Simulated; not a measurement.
# RuIBr (1T monolayer (Janus)): the gap up the ladder of methods, part 2 of 2

What gap does each level of theory give for RuIBr (1T monolayer (Janus)), and in what time?

Density functionals, hybrids and G0W0, plane waves, PAW. Known limits of the many-body steps: finite bands, screening cutoff and k mesh; no spin-orbit coupling in G0W0; no spin polarisation; screening cutoff under 40 eV in some runs; crude mesh.

So far. Step 5 (HSE06 on the 3×3×1 mesh): Over mesh and listed points the gap is 2.677 eV, from k = (0.200, 0.000, 0.000) to k = (0.250, 0.000, 0.000). The least direct gap found is 2.687 eV, at k = (0.200, 0.000, 0.000). On the 3×3×1 mesh alone the same run gives 3.019 eV, so that mesh misses an edge of HSE06: 3.019 − 2.677 = +0.342 eV. HSE06 against PBE: 2.677 − 1.147 = +1.530 eV. The runs also differ in mesh (6×6×1 and 3×3×1), so how much of this comes from the functional alone is not known.

In doubt: masses and optical values from hybrid runs of this build are listed as unsure, which bears on the screening that GW takes from such a start.

**7. G0W0@PBE, 6×6×1 mesh, 503 empty bands, screening to 70 eV**

G0W0 replaces the xc potential by a self-energy built once from the orbitals of the start. Levels are corrected in the window of bands that the input names, at points of the mesh.

This step: G0W0 on PBE, plane waves, PAW.

input.yaml reads:

```yaml
crystal:
  lattice:
    - [3.9048318682, 0.0, 0.0]
    - [-1.9524159341, 3.3816835953, 0.0]
    - [0.0, 0.0, 28.7]
  atoms:
    - { symbol: Ru, position: [0.0, 0.0, 0.4991747344] }
    - { symbol: Br, position: [0.3333333333, 0.6666666667, 0.547480583] }
    - { symbol: I, position: [0.6666666667, 0.3333333333, 0.452519417] }
  periodic: [true, true, false]
kpoints:
  mp_grid: { grid: [6, 6, 1] }
hamiltonian:
  xc: pbe
scf:
  occupations: { method: fixed }
  convergence: { dr2_threshold: 1.0e-10 }
gw:
  n_empty_bands: 503
  ecut_chi: 70.0
  qp_bands: [v2, c2]
  qp_kpoints: band_edges
  screening: { model: contour_deformation }
```

Command:

```console
$ dft run input.yaml --threads 8 --pin off --max-ram 13824MiB --backend cpu --events-out ev --progress --plain --runs-dir out
```

Numbers of over 12 decimals in the logs are rounded to 6 here.

Log:

```text
[...]
Crystal: 3 atoms, lattice volume = 378.981 Å³
Basis set: ecut = 420 eV, 7487 PW (Γ)
Bands: 24, of which v1, the nominal top of the filled ones, is band 20 counted from 1 (19 counted from 0)
Symmetry: 6 space group operations
[...]
k-points: 7 of 36 (time reversal used)
[...]
3    21     -2.9471   -17.1934    -4.4700   -22.4551  0.6479    -2.0543    -2.1554  root ?
[...]
6    19     -5.0036   -26.2525     3.6230   -22.5979  0.6478    -5.0352    -5.0351  root
     6    20     -4.9597   -26.3792     3.8526   -22.4719  0.6479    -5.0146    -5.0144  root
     6    21     -3.5269   -16.2128    -4.0107   -21.0556  0.6773    -2.6334    -2.6949  root
     6    22     -3.2158   -16.4677    -4.4570   -21.7623  0.6665    -2.3022    -2.3782  root
[key lines of the parts left out:]
SCF converged after 10 iterations
Free energy (F): -16174.849856 eV
Fermi energy:    -4.781835 eV
```

Wall time 3.6 min (8 threads of Arm Neoverse V1, shared host); peak memory 9.1 GiB.

This step gave:

```
bands summed                                    : 523
plane waves in the screening matrix             : 513
G0W0 gap over the corrected points              : 2.174 eV
k of the valence top                            : 0, 0.1667, 0
k of the conduction bottom                      : 0.3333, 0.3333, 0
starting gap on the mesh                        : 1.255 eV
Z at the valence top                            : 0.6557
Z at the conduction bottom                      : 0.6773
least direct G0W0 gap over the corrected points : 2.188 eV
```

Over all 7 irreducible mesh points the G0W0 gap is 2.174 eV, from k = (0.000, 0.167, 0.000) to k = (0.333, 0.333, 0.000). The PBE gap of this run on the mesh is 1.255 eV. The two states that bound the G0W0 gap lie that far apart at the start, so the correction of the gap is 2.174 − 1.255 = +0.919 eV. The program marks 2 of the 28 corrected levels as in doubt (Z under floor, energies apart), neither edge state among them.

**8. G0W0@HSE06, 6×6×1 mesh, 234 empty bands, screening to 42 eV**

This step: G0W0 on HSE06, plane waves, PAW.

input.yaml, as its differences from that of step 7:

```diff
@@ -13,9 +13,8 @@
 hamiltonian:
-  xc: pbe
+  xc: hse06
 scf:
   occupations: { method: fixed }
-  convergence: { dr2_threshold: 1.0e-10 }
 gw:
-  n_empty_bands: 503
-  ecut_chi: 70.0
+  n_empty_bands: 234
+  ecut_chi: 42.0
   qp_bands: [v2, c2]
```

Log:

```text
[...]
Crystal: 3 atoms, lattice volume = 378.981 Å³
Basis set: ecut = 420 eV, 7487 PW (Γ)
Bands: 24, of which v1, the nominal top of the filled ones, is band 20 counted from 1 (19 counted from 0)
Symmetry: 6 space group operations
[...]
k-points: 7 of 36 (time reversal used)
[...]
SCF iter   1: F=—  HF=-16174.847856 eV  |F-HF|=—  |Δ(HF+E_count)|=         —  Δρ=1.91e-3  dr2=1.20e-2  ethr=1.77e-3  ⟨swp⟩=15.3  Hψ=863  notcnv=0
[...]
1    21     -3.0950   -14.6534    -3.4436   -19.2678  0.7813    -1.8947    -1.9242  root
     1    22     -2.4639   -15.6092    -3.6272   -20.4668  0.7668    -1.1908    -1.2334  root
[...]
6    19     -6.2115   -26.8433     3.6975   -23.7470  0.7493    -5.6176    -5.6103  root
     6    20     -6.1970   -26.6506     3.7350   -23.4945  0.7500    -5.6249    -5.6181  root
     6    21     -3.0863   -15.1709    -3.6954   -20.0669  0.7721    -1.8519    -1.8857  root
     6    22     -2.6741   -15.6743    -4.0046   -20.8929  0.7639    -1.4198    -1.4601  root
[key lines of the parts left out:]
Free energy (F): -16183.829979 eV
Fermi energy:    -5.905762 eV
```

It took 3.6 min on 8 threads; peak memory 5.9 GiB; 27 min of CPU time.

Numbers from this step:

- bands summed: 254
- plane waves in the screening matrix: 223
- G0W0 gap over the corrected points: 3.492 eV
- k of the valence top: 0, 0.1667, 0
- k of the conduction bottom: 0, 0.1667, 0
- starting gap on the mesh: 2.811 eV
- Z at the valence top: 0.7581
- Z at the conduction bottom: 0.7813
- least direct G0W0 gap over the corrected points: 3.492 eV

Over 6 of 7 irreducible mesh points the G0W0 gap is 3.492 eV, direct, at k = (0.000, 0.167, 0.000). The HSE06 gap of this run on the mesh is 2.811 eV. The two states that bound the G0W0 gap lie that far apart at the start, so the correction of the gap is 3.492 − 2.811 = +0.681 eV. G0W0@HSE06 against G0W0@PBE with 254 bands (a further run, in the table below): 3.492 − 2.177 = +1.315 eV. Mesh, set of files and cutoffs are the same, but the conduction bottom lies at another k point, so this need not be the shift of one pair of states. The program doubts an edge level of G0W0@PBE with 254 bands (6×6×1, soft_2 PAW).

**9. All levels together**

Each gap is the least one over the points named; times are wall times on shared hosts, not benchmarks. A G0W0 time includes the run's own self-consistent start. Runs with listed points see these and the mesh alone, so an edge that moves elsewhere is missed. Rows marked * are further runs, not shown as steps, whose inputs differ from the G0W0 step on the same start in the columns given; solver thresholds can differ too. Rows marked ? have an edge level that the program doubts.

```csv
level,mesh,"files, cutoff","bands summed, screening",points,gap (eV),valence top,conduction bottom,least direct gap (eV),time
PBE,6×6×1,"soft_2 PAW, 420 eV",-,mesh and path,1.147,"(0.200, 0.000, 0.000)","(0.250, 0.000, 0.000)",1.165,3.8 s
PBE+SOC,6×6×1,"soft_2 PAW, 420 eV",-,mesh and path,1.105,"(0.200, 0.000, 0.000)","(0.250, 0.000, 0.000)",1.120,21 s
r2SCAN,6×6×1,"soft_2 PAW, 500 eV",-,mesh and listed points,1.548,"(0.200, 0.000, 0.000)","(0.250, 0.000, 0.000)",1.573,4.8 s
HSE06,3×3×1,"soft_2 PAW, 420 eV",-,mesh and listed points,2.677,"(0.200, 0.000, 0.000)","(0.250, 0.000, 0.000)",2.687,33 s
PBE0,3×3×1,"soft_2 PAW, 420 eV",-,mesh and listed points,3.388,"(0.200, 0.000, 0.000)","(0.200, 0.000, 0.000)",3.388,34 s
G0W0@PBE*?,6×6×1,"soft_2 PAW, 420 eV","102, 21 eV",all 7 irreducible mesh points,2.265,"(0.000, 0.167, 0.000)","(0.000, 0.167, 0.000)",2.265,14 s
G0W0@PBE*?,6×6×1,"soft_2 PAW, 420 eV","254, 42 eV",all 7 irreducible mesh points,2.177,"(0.000, 0.167, 0.000)","(0.333, 0.333, 0.000)",2.191,48 s
G0W0@PBE,6×6×1,"soft_2 PAW, 420 eV","523, 70 eV",all 7 irreducible mesh points,2.174,"(0.000, 0.167, 0.000)","(0.333, 0.333, 0.000)",2.188,3.6 min
G0W0@PBE*,6×6×1,"soft_2 PAW, 420 eV","945, 105 eV",all 7 irreducible mesh points,2.190,"(0.000, 0.167, 0.000)","(0.333, 0.333, 0.000)",2.200,15 min
G0W0@PBE*?,9×9×1,"soft_2 PAW, 420 eV","254, 42 eV",all 12 irreducible mesh points,2.027,"(0.000, 0.222, 0.000)","(0.000, 0.222, 0.000)",2.027,2.6 min
G0W0@PBE*?,3×3×1,"soft_2 PAW, 420 eV","254, 42 eV",all 3 irreducible mesh points,2.262,"(0.000, 0.333, 0.000)","(0.333, 0.333, 0.000)",2.346,15 s
G0W0@HSE06,6×6×1,"soft_2 PAW, 420 eV","254, 42 eV",6 of 7 irreducible mesh points,3.492,"(0.000, 0.167, 0.000)","(0.000, 0.167, 0.000)",3.492,3.6 min
```

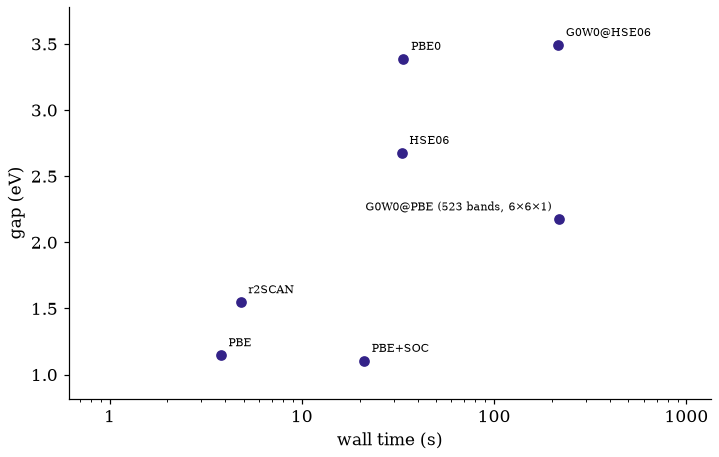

Gap against wall time for the runs shown as steps.

**10. Results**

```json
{
  "PBE, over mesh and path": "1.147 eV",
  "PBE+SOC, over mesh and path": "1.105 eV",
  "r2SCAN, over mesh and listed points": "1.548 eV",
  "HSE06, over mesh and listed points": "2.677 eV",
  "PBE0, over mesh and listed points": "3.388 eV",
  "G0W0@PBE (523 bands, 6×6×1), over all 7 irreducible mesh points": "2.174 eV",
  "G0W0@HSE06, over 6 of 7 irreducible mesh points": "3.492 eV",
  "known limits": "finite bands, screening cutoff and k mesh; no spin-orbit coupling in G0W0; no spin polarisation; screening cutoff under 40 eV in some runs; crude mesh"
}
```

What this shows: The rows run from 1.105 eV (PBE+SOC) to 3.492 eV (G0W0@HSE06). They differ in mesh, plane-wave cutoff, bands and screening cutoff of G0W0 and the points over which the gap was sought as well as in level, so only pairs that share these are like for like. PBE+SOC against PBE: 1.105 − 1.147 = −0.042 eV, with the same mesh, set of files (read in its fully relativistic form for the spin-orbit run) and cutoff, and both edges at the same k points. G0W0@PBE (523 bands, 6×6×1) moves the gap of its own start on the mesh by 2.174 − 1.255 = +0.919 eV, between the same two levels. Over mesh and path, PBE puts the valence top at k = (0.200, 0.000, 0.000) and conduction bottom at k = (0.250, 0.000, 0.000), where no G0W0 correction was computed. The G0W0 gap over the whole zone is therefore not known from this run; at its settings it can only be equal to or under the 2.174 eV found, and no correction is carried over from another point. For the start itself the gap is 1.147 eV over mesh and path and 1.255 eV on the mesh of the G0W0 run. G0W0@HSE06 moves the gap of its own start on the mesh by 3.492 − 2.811 = +0.681 eV, between the same two levels. Over mesh and listed points, HSE06 puts the valence top at k = (0.200, 0.000, 0.000) and conduction bottom at k = (0.250, 0.000, 0.000), where no G0W0 correction was computed. The G0W0 gap over the whole zone is therefore not known from this run; at its settings it can only be equal to or under the 3.492 eV found, and no correction is carried over from another point. For the start itself the gap is 2.677 eV over mesh and listed points and 2.811 eV on the mesh of the G0W0 run, in runs that differ in mesh (3×3×1 and 6×6×1). What spin-orbit coupling does to the G0W0 levels was not computed, so no sum with the G0W0 gap is formed. For G0W0@PBE: from 102 bands and 21 eV to 945 bands and 105 eV the gap moves by 2.190 − 2.265 = −0.075 eV (rung by rung 2.265, 2.177, 2.174, 2.190 eV); bands and screening cutoff rise together, so their parts are not told apart. The states that bound the gap change along the series, so no limit is drawn and it is not known. The other G0W0 rows are shown at one basis each (254 bands), so their distance from the limit is not known here. With the 9×9×1 mesh in place of the 6×6×1 mesh and all else as in the G0W0@PBE row with 254 bands, the gap differs by 2.027 − 2.177 = −0.150 eV, and that of the start by 1.148 − 1.255 = −0.107 eV; an edge lies at another k point, so this need not be the shift of one pair of states. The program doubts an edge level of G0W0@PBE with 254 bands (9×9×1, soft_2 PAW). The program doubts an edge level of G0W0@PBE with 254 bands (6×6×1, soft_2 PAW). With the 3×3×1 mesh in place of the 6×6×1 mesh and all else as in the G0W0@PBE row with 254 bands, the gap differs by 2.262 − 2.177 = +0.085 eV, and that of the start by 1.367 − 1.255 = +0.112 eV; an edge lies at another k point, so this need not be the shift of one pair of states. The program doubts an edge level of G0W0@PBE with 254 bands (3×3×1, soft_2 PAW). The program doubts an edge level of G0W0@PBE with 254 bands (6×6×1, soft_2 PAW). For G0W0@PBE (523 bands, 6×6×1): the program marks 2 of the 28 corrected levels as in doubt (Z under floor, energies apart), neither edge state among them. The G0W0 runs are scalar-relativistic. The runs have no spin polarisation, and the cell holds Ru; whether a magnetic state lies lower is not shown here. Where d states form a band edge, one-shot GW is known to depend on its start; the orbital character of the edges was not analysed here. G0W0 is shown with one set of atomic data (soft_2 PAW), so the error from the files is not known here. A screening cutoff under 40 eV is crude: G0W0@PBE with 102 bands at 21 eV. The 3×3×1 mesh is crude for this cell: the images of its supercell lie only 12 Å apart.

[Paths, hosts, dates, memory and timing lines, banners, echoed tables and standing remarks are left out of the program output.]

[Logs are printed without paths, hosts, clocks, repeated set-up lines and the standing remarks that a program may print on its own settings, such as how far it seeks lower states.]

[Runs of the session that timed out or met a known fault of the program may be left out.]

[Cells called generated may have been cut or substituted from an entry of the Crystallography Open Database or the Materials Project.]

[Hosts, paths, dates, database ids (printed as entryN), source tags and the programs' standing remarks are cut or masked in the printed files.]
